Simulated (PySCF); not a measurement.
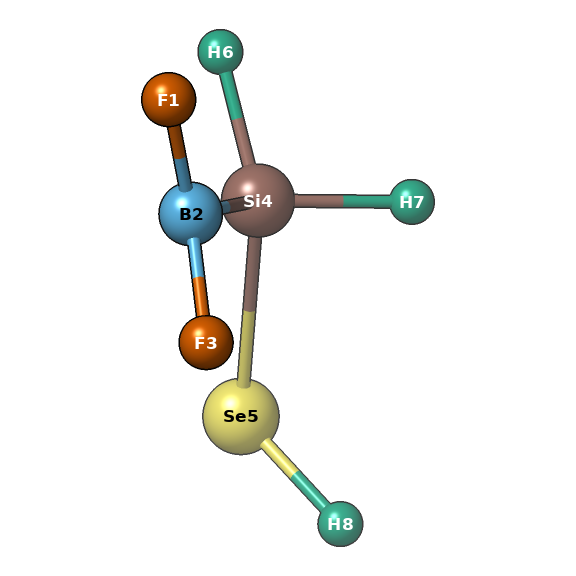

Si4 lies behind B2. The molecule seen a little off the B2–Si4 bond, B2 in front. Depth is shown by fading: the farther an atom, the more it takes the colour of the background. Geometry: a frame of a GFN2-xTB molecular-dynamics simulation, not a minimum.

> What is the torsion angle F1–B2–Si4–Se5? The sign is positive where the front bond must turn clockwise to cover the back bond.

−166°, antiperiplanar (anti).

The PBE0/pcSseg-1 NMR shielding run behind this (8 atoms in its input) took 24 s on one thread (processor not recorded).
